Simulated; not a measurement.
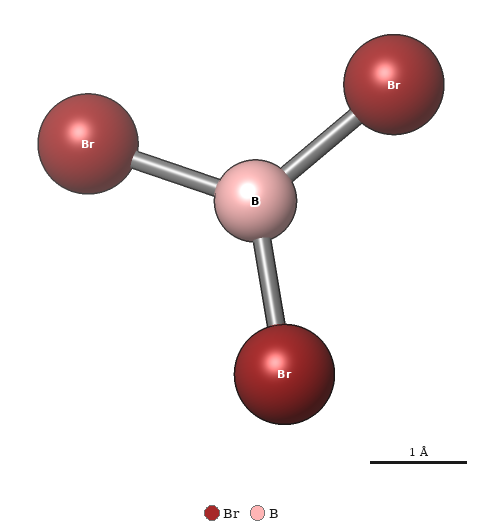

**Figure 1.** The structure (ball-and-stick view, seen at a tilt). Bond lengths as drawn: B–Br 1.90 Å.

**Single-point calculation, with input and output: BBr3**

BBr3, SMILES BrB(Br)Br, computed with HF/pcseg-2, RHF.

The geometry comes from this level: PBE0-D4/def2-TZVP.

Log:
```
Functional definition: HF
  name "HF"
  exchange = exact_x
  correlation = 0
1035 factors; integrals over basis functions are off by at most 1.9e-3 eV
mean field evaluation 1: about -210671.8364 eV, gradient 1.8e1 eV
mean field evaluation 2: about -210671.9734 eV, gradient 1.8e1 eV
mean field evaluation 4: about -210673.1894 eV, gradient 2.3e0 eV
mean field evaluation 8: about -210673.2231 eV, gradient 9.6e-2 eV
mean field -210673.22313868 eV, -7742.0981509070 hartree, gradient 3.6e-5 eV, S^2 0.000000; 0 other end points of the search recorded, 0 dependent functions left out
reference -210673.22313868 eV, -7742.0981509070 hartree; 55, 55 occupied and 104, 104 virtual orbitals, 1035 factors
Total energy: -210673.22313868 eV, -7742.0981509070 hartree
```

The run was set up as follows.

Input file:
```yaml
crystal:
  periodic: [false, false, false]
  atoms:
    - {symbol: Br, position_ang: [-1.541210, -0.941020, 0.579090]}
    - {symbol: B, position_ang: [0.000010, 0.000000, -0.000000]}
    - {symbol: Br, position_ang: [1.704030, -0.448850, 0.700740]}
    - {symbol: Br, position_ang: [-0.162830, 1.389870, -1.279830]}
basis:
  gaussian: {orbitals: pcseg-2}
hamiltonian: {xc: hf}
scf: {lower_state_search: full}
```

Launch command:
```bash
dft run in.yaml --threads 1 --pin off --max-ram 3480MiB --events-out events.jsonl --progress --plain --runs-dir runs
```

Key numbers:

| quantity | value |
| --- | --- |
| outcome | converged |
| total energy | −7742.098151 hartree |
| basis functions | 159 |
| SCF solution under orbital rotations | stable |
| hardware | 1 thread of Arm Neoverse V1, 24 GiB of memory available, shared host |
| wall time | 5.7 s |
| peak memory | 0.35 GiB |
